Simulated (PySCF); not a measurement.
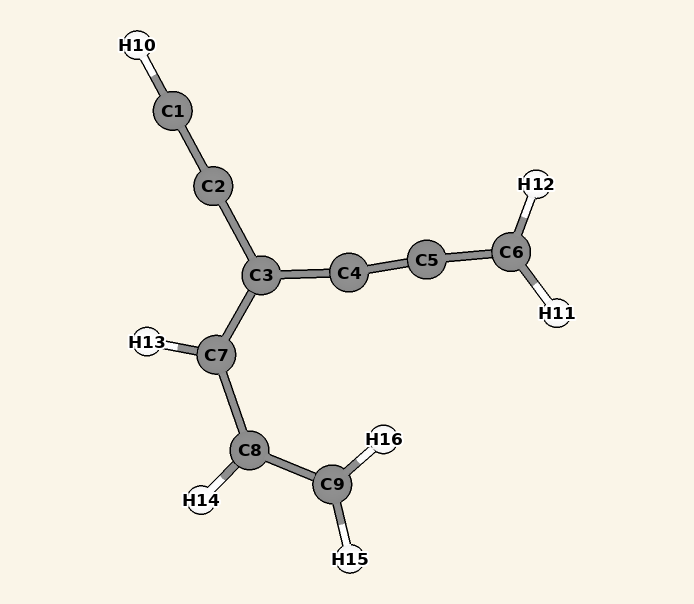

The species is neutral and a spin doublet. Computed geometry: GFN2-xTB optimisation. No frequency run is at hand to confirm it as a minimum. Method: UKS B3LYP, pcH-1 on C H, non-relativistic (PySCF 2.14.0). Fermi-contact and spin-dipolar terms alone, no spin-orbit part.

Question. Which nucleus has the largest dipolar (anisotropic) hyperfine coupling?

Answer. 13C at C6: principal values −41.2, −40.1, 81.3 MHz.

List the isotropic and dipolar parts for the nuclei with the largest dipolar parts, one of each equivalent set.

```
atom  isotope  a_iso (MHz)  dipolar part (MHz)
  C6      13C         43.9  −41.2, −40.1, 81.3
  C7      13C         42.0  −34.3, −32.1, 66.4
  C4      13C         41.5  −35.5, −23.6, 59.1
  C9      13C         27.0  −25.6, −24.0, 49.5
  C3      13C        −38.4   −28.7, 12.6, 16.1
  C5      13C        −49.5    −20.8, 0.7, 20.1
 H12       1H        −37.2   −19.2, −0.5, 19.7
  C8      13C        −28.7    −19.5, 8.2, 11.4
```

Timing: the PySCF run behind this (16 atoms in its input) took 2.1 min of wall time on one thread of Intel Xeon Platinum 8259CL, with a peak memory of 0.96 GiB. The host was shared, so the time is rough.
